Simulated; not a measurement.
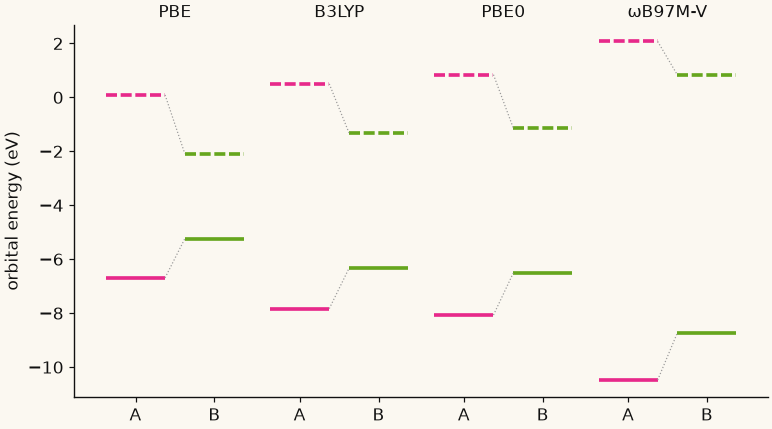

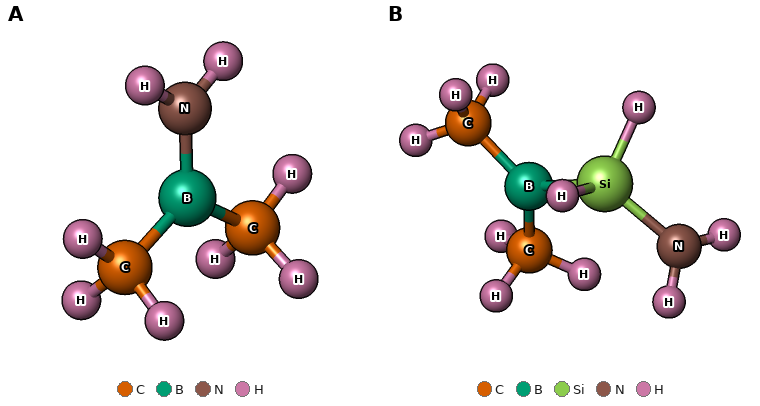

One change: A, C₂H₈BN (SMILES CB(C)N), becomes B, C₂H₁₀BNSi (SMILES CB(C)[SiH2]N). NH₂ on B is replaced by SiNH₄ (bound through Si). HOMO (solid) and LUMO (dashed) computed in def2-TZVPP at PBE0-D4/def2-TZVP geometries, both minima by their frequencies, gas phase. Empty levels above zero depend strongly on the basis.

Question: What does the change do to HOMO and LUMO?

Answer: PBE: the HOMO rises by 1.45 eV, the LUMO falls by 2.17 eV, and the separation goes from 6.78 to 3.16 eV. B3LYP: the HOMO rises by 1.49 eV, the LUMO falls by 1.81 eV, and the separation goes from 8.33 to 5.03 eV. PBE0: the HOMO rises by 1.55 eV, the LUMO falls by 1.97 eV, and the separation goes from 8.91 to 5.40 eV. ωB97M-V: the HOMO rises by 1.75 eV, the LUMO falls by 1.24 eV, and the separation goes from 12.55 to 9.56 eV.

Question: Do the functionals agree on the effect?

Answer: They agree on the direction for both levels; the HOMO shift lies between 1.45 and 1.75 eV and the LUMO shift between −2.17 and −1.24 eV, while the separations themselves differ by up to 6.4 eV between functionals.

Known limits of this run: one conformer of each flexible molecule.
